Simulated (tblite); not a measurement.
**Geometry relaxation of CH4BClFN**

CH4BClFN, SMILES CNB(F)Cl, computed with GFN2-xTB geometry optimisation, gas phase (tblite 0.8.0).

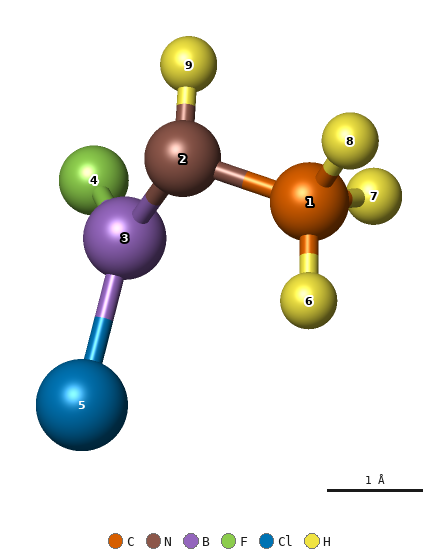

Figure 1. The input geometry (ball-and-stick view, seen at a tilt; atoms are numbered from 1 in the order of the input).

The input:
```
{"job": {"xc": "GFN2-xTB", "basis": "xTB", "kind": "relax"}, "charge": 0, "multiplicity": 1}
C     -1.016200     0.473600     0.012400
N      0.018400    -0.230400     0.734800
B      1.270200    -0.402100    -0.136800
F      1.715000    -1.711900    -0.519700
Cl     2.288100     1.068000    -0.572300
H     -0.701800     1.508700    -0.239100
H     -1.307200    -0.063700    -0.920600
H     -1.921200     0.561100     0.659600
H     -0.331700    -1.197300     0.956400
```

The first line tells a small driver script what to run in tblite; the rest is the geometry in Å.

Machine: 1 CPU thread, shared host.

Launch command:
```bash
OMP_NUM_THREADS=1 python <driver script> task.json out
```

Output:
```
step      E/eV     max force
  0    -481.26885    3.838
  1    -481.66042    2.381
  2    -481.89591    1.882
  3    -481.96221    0.841
  4    -481.99596    0.464
  5    -482.01220    0.475
  6    -482.05867    0.728
  7    -482.11384    0.862
  8    -482.16771    0.638
  9    -482.21561    0.611
 10    -482.27363    0.665
 11    -482.31215    0.543
 12    -482.33409    0.394
 13    -482.34985    0.395
 14    -482.36553    0.462
 15    -482.38431    0.571
 16    -482.40943    0.619
 17    -482.43337    0.469
 18    -482.44829    0.313
 19    -482.45730    0.343
 20    -482.46361    0.232
 21    -482.46706    0.114
 22    -482.46861    0.115
 23    -482.46924    0.084
 24    -482.46966    0.053
 25    -482.46985    0.034
 26    -482.47000    0.047
 27    -482.47018    0.049
 28    -482.47035    0.041
 29    -482.47050    0.039
 30    -482.47069    0.044
 31    -482.47096    0.074
 32    -482.47134    0.081
 33    -482.47176    0.071
 34    -482.47216    0.089
 35    -482.47267    0.103
 36    -482.47355    0.114
 37    -482.47494    0.150
 38    -482.47630    0.132
 39    -482.47713    0.078
 40    -482.47750    0.055
 41    -482.47774    0.064
 42    -482.47798    0.057
 43    -482.47824    0.046
 44    -482.47840    0.038
 45    -482.47855    0.046
 46    -482.47877    0.055
 47    -482.47904    0.046
 48    -482.47930    0.036
 49    -482.47950    0.036
 50    -482.47968    0.027
 51    -482.47979    0.017
 52    -482.47982    0.016
 53    -482.47984    0.012
 54    -482.47985    0.010
 55    -482.47986    0.007
 56    -482.47986    0.007
 57    -482.47987    0.003
 58    -482.47987    0.003
```

Trajectory as extended XYZ (Å, eV, eV/Å), 12 frames, from step=0 to step=58:
```
9
Properties=species:S:1:pos:R:3:forces:R:3 step=0 energy=-481.26885
C    -1.0162    0.4736    0.0124   -1.3240   0.8310  -0.0410
N     0.0184   -0.2304    0.7348    2.2420  -2.1860  -2.2200
B     1.2702   -0.4021   -0.1368    0.0300  -0.6630   0.8080
F     1.7150   -1.7119   -0.5197   -0.8370   2.8570   0.9390
Cl    2.2881    1.0680   -0.5723   -1.0960  -1.7020   0.3110
H    -0.7018    1.5087   -0.2391   -0.0170  -0.7120   0.1060
H    -1.3072   -0.0637   -0.9206    0.0540   0.4700   0.4620
H    -1.9212    0.5611    0.6596    0.5670  -0.0890  -0.3730
H    -0.3317   -1.1973    0.9564    0.3820   1.1940   0.0080
9
Properties=species:S:1:pos:R:3:forces:R:3 step=5 energy=-482.01220
C    -1.0289    0.4844    0.0138   -0.3120   0.1770  -0.1660
N     0.0511   -0.2969    0.5799    0.1430  -0.1940  -0.0590
B     1.2824   -0.3885   -0.0958   -0.1380  -0.4080  -0.0220
F     1.7130   -1.6049   -0.4631    0.3030   0.0500   0.3630
Cl    2.2134    0.9597   -0.5553    0.0800   0.2300  -0.1260
H    -0.6909    1.4859   -0.2338    0.1010   0.0580   0.0390
H    -1.3279   -0.0229   -0.9052   -0.3640   0.2200  -0.1920
H    -1.8934    0.5502    0.6709    0.1420  -0.0300   0.1940
H    -0.3053   -1.1611    0.9633    0.0450  -0.1030  -0.0300
9
Properties=species:S:1:pos:R:3:forces:R:3 step=10 energy=-482.27363
C    -1.0867    0.5106   -0.0296    0.4610  -0.3360   0.1340
N    -0.0196   -0.4329    0.3380   -0.0380   0.2030  -0.3310
B     1.2901   -0.4631   -0.1155    0.2290   0.4390  -0.2750
F     1.9725   -1.6064   -0.1640   -0.0110  -0.0480   0.3310
Cl    2.1508    0.9716   -0.6236   -0.1990  -0.1490  -0.0990
H    -0.6335    1.4932   -0.1988   -0.1640  -0.1880   0.0850
H    -1.5921    0.1950   -0.9685    0.2400   0.0640   0.6170
H    -1.7877    0.5395    0.8041   -0.0870   0.1860  -0.2410
H    -0.2802   -1.2016    0.9326   -0.4310  -0.1710  -0.2210
9
Properties=species:S:1:pos:R:3:forces:R:3 step=15 energy=-482.38431
C    -1.0542    0.5021   -0.0081   -0.1830   0.2270  -0.0110
N    -0.0242   -0.4791    0.2389    0.1410   0.0560   0.2680
B     1.3119   -0.4473   -0.1387   -0.2870  -0.4010   0.2870
F     2.0293   -1.5711    0.0005    0.0070   0.0670   0.0970
Cl    2.1003    0.9553   -0.6893    0.1700   0.3630  -0.3080
H    -0.6194    1.4829   -0.1710    0.1390   0.0840  -0.0020
H    -1.6218    0.2346   -0.8935   -0.1070  -0.0940  -0.2970
H    -1.7645    0.5631    0.8128    0.1250  -0.0290   0.2100
H    -0.3439   -1.2346    0.8232   -0.0040  -0.2730  -0.2440
9
Properties=species:S:1:pos:R:3:forces:R:3 step=21 energy=-482.46706
C    -1.0503    0.5175    0.0040   -0.0050  -0.0240   0.0430
N    -0.0326   -0.4899    0.2336   -0.0470   0.0010  -0.0680
B     1.3087   -0.4451   -0.0999   -0.0040   0.0650   0.0750
F     2.0686   -1.5093    0.1734    0.0250   0.0200  -0.0380
Cl    2.0549    0.9517   -0.8129   -0.0430  -0.0980   0.0380
H    -0.5735    1.4832   -0.1539   -0.0120  -0.0540  -0.0650
H    -1.6531    0.2591   -0.8720    0.0280   0.0620   0.0440
H    -1.7015    0.5801    0.8757   -0.0150   0.0350  -0.0060
H    -0.4076   -1.3414    0.6268    0.0740  -0.0080  -0.0220
9
Properties=species:S:1:pos:R:3:forces:R:3 step=26 energy=-482.47000
C    -1.0517    0.5163    0.0067    0.0070   0.0040  -0.0010
N    -0.0379   -0.4971    0.2195   -0.0020  -0.0120   0.0100
B     1.3086   -0.4419   -0.0872   -0.0030   0.0400  -0.0240
F     2.0770   -1.4987    0.1881    0.0020  -0.0150   0.0000
Cl    2.0467    0.9431   -0.8190    0.0030   0.0040   0.0250
H    -0.5695    1.4762   -0.1611    0.0240   0.0020  -0.0160
H    -1.6617    0.2748   -0.8664   -0.0290  -0.0210   0.0050
H    -1.6958    0.5860    0.8828    0.0000   0.0170   0.0030
H    -0.4024   -1.3527    0.6114   -0.0020  -0.0200  -0.0020
9
Properties=species:S:1:pos:R:3:forces:R:3 step=31 energy=-482.47096
C    -1.0518    0.5159    0.0068   -0.0120  -0.0140  -0.0120
N    -0.0395   -0.4993    0.2226    0.0010   0.0180  -0.0140
B     1.3065   -0.4363   -0.0876    0.0020  -0.0690   0.0260
F     2.0729   -1.4990    0.1800   -0.0050   0.0160  -0.0080
Cl    2.0505    0.9492   -0.8049    0.0000   0.0330   0.0090
H    -0.5606    1.4700   -0.1752   -0.0260  -0.0250  -0.0100
H    -1.6716    0.2668   -0.8585    0.0120  -0.0060   0.0090
H    -1.6950    0.5999    0.8830    0.0420   0.0140   0.0160
H    -0.3980   -1.3611    0.6088   -0.0160   0.0340  -0.0160
9
Properties=species:S:1:pos:R:3:forces:R:3 step=36 energy=-482.47355
C    -1.0536    0.5107    0.0031    0.0420   0.0370   0.0130
N    -0.0448   -0.5076    0.2084    0.0100  -0.0360   0.0040
B     1.3047   -0.4392   -0.0818    0.0130   0.1130  -0.0130
F     2.0765   -1.4953    0.1795    0.0190  -0.0420  -0.0050
Cl    2.0483    0.9749   -0.7619   -0.0230  -0.0570   0.0360
H    -0.5473    1.4443   -0.2229   -0.0260   0.0850  -0.0670
H    -1.7073    0.2462   -0.8305   -0.0160  -0.0100   0.0130
H    -1.6562    0.6452    0.9022    0.0210  -0.0560   0.0020
H    -0.4067   -1.3731    0.5788   -0.0380  -0.0340   0.0160
9
Properties=species:S:1:pos:R:3:forces:R:3 step=42 energy=-482.47798
C    -1.0476    0.5107   -0.0052   -0.0190  -0.0040  -0.0020
N    -0.0491   -0.5206    0.1903   -0.0020   0.0140   0.0040
B     1.3058   -0.4339   -0.0680    0.0010  -0.0540   0.0170
F     2.0791   -1.4996    0.1581   -0.0070   0.0060   0.0070
Cl    2.0466    1.0062   -0.6745    0.0420   0.0200  -0.0140
H    -0.5482    1.4241   -0.3215   -0.0350  -0.0120   0.0030
H    -1.7607    0.2082   -0.7752   -0.0050   0.0090   0.0170
H    -1.5865    0.6986    0.9249    0.0040   0.0010  -0.0070
H    -0.4259   -1.3877    0.5459    0.0210   0.0190  -0.0250
9
Properties=species:S:1:pos:R:3:forces:R:3 step=47 energy=-482.47904
C    -1.0496    0.5099   -0.0077    0.0010  -0.0070   0.0020
N    -0.0500   -0.5221    0.1769    0.0120   0.0070  -0.0250
B     1.3089   -0.4343   -0.0587    0.0120   0.0410  -0.0160
F     2.0812   -1.5009    0.1613   -0.0190  -0.0070   0.0090
Cl    2.0592    1.0186   -0.6344    0.0170  -0.0240   0.0060
H    -0.5608    1.4092   -0.3730   -0.0010   0.0240   0.0040
H    -1.7974    0.1913   -0.7349   -0.0160  -0.0220  -0.0180
H    -1.5477    0.7305    0.9371   -0.0070   0.0060   0.0270
H    -0.4301   -1.3962    0.5083    0.0020  -0.0190   0.0130
9
Properties=species:S:1:pos:R:3:forces:R:3 step=52 energy=-482.47982
C    -1.0547    0.5104   -0.0075    0.0000   0.0020   0.0010
N    -0.0471   -0.5152    0.1714   -0.0040  -0.0030   0.0050
B     1.3127   -0.4304   -0.0614   -0.0060  -0.0030   0.0000
F     2.0728   -1.5059    0.1644   -0.0060   0.0030   0.0030
Cl    2.0802    1.0107   -0.6354    0.0040   0.0050  -0.0030
H    -0.5760    1.4170   -0.3702    0.0030  -0.0080  -0.0060
H    -1.8017    0.1847   -0.7339    0.0030   0.0070   0.0070
H    -1.5519    0.7263    0.9402    0.0030  -0.0150  -0.0030
H    -0.4208   -1.3915    0.5072    0.0010   0.0120  -0.0040
9
Properties=species:S:1:pos:R:3:forces:R:3 step=58 energy=-482.47987
C    -1.0547    0.5105   -0.0072    0.0000  -0.0010  -0.0010
N    -0.0472   -0.5150    0.1702    0.0000   0.0000   0.0000
B     1.3126   -0.4301   -0.0618    0.0000   0.0000   0.0010
F     2.0722   -1.5049    0.1679   -0.0010   0.0010   0.0000
Cl    2.0809    1.0098   -0.6385    0.0000   0.0010   0.0000
H    -0.5754    1.4171   -0.3689   -0.0010   0.0000   0.0020
H    -1.8018    0.1869   -0.7342    0.0000   0.0000   0.0000
H    -1.5521    0.7224    0.9410    0.0020   0.0000  -0.0020
H    -0.4210   -1.3907    0.5064    0.0000  -0.0020   0.0010
```

Key numbers:

- outcome: converged
- total energy: −482.4799 eV
- peak memory: 0.18 GiB

The GFN2-xTB geometry optimisation behind this (9 atoms in its input) took 0.16 s of wall time on one thread of Arm Neoverse V2. The machine was shared with other jobs, which can slow a run.
